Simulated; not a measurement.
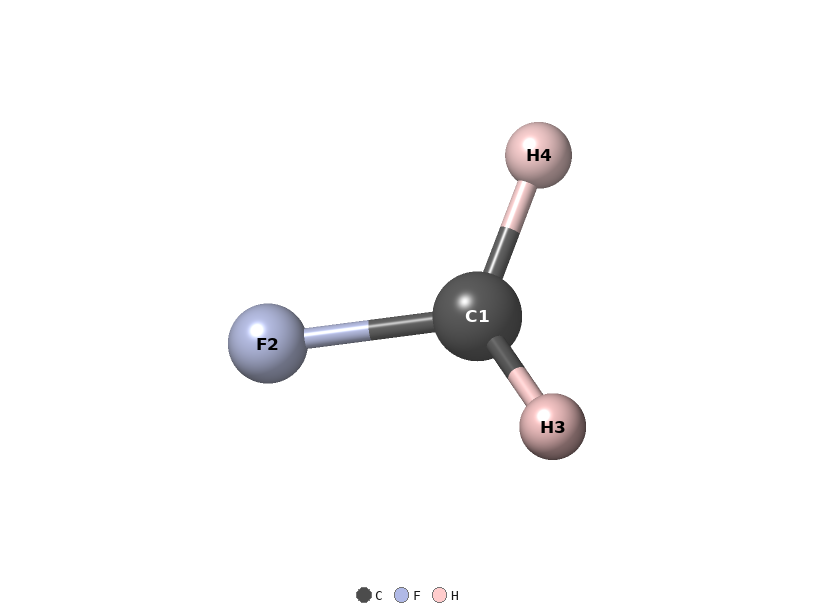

The atoms are numbered. The species is neutral and a spin doublet. The geometry was computed by an optimisation with PBE-D4/def2-SVP. No frequency run is at hand to confirm it as a minimum.

Give the bond lengths.

```
 bond  length (Å)
C1–F2       1.338
C1–H3       1.102
C1–H4       1.102
```

The run behind this (4 atoms in its input) took 10 s (wall time) on 2 threads of Arm Neoverse V2. The host was shared, and the program was a development build.
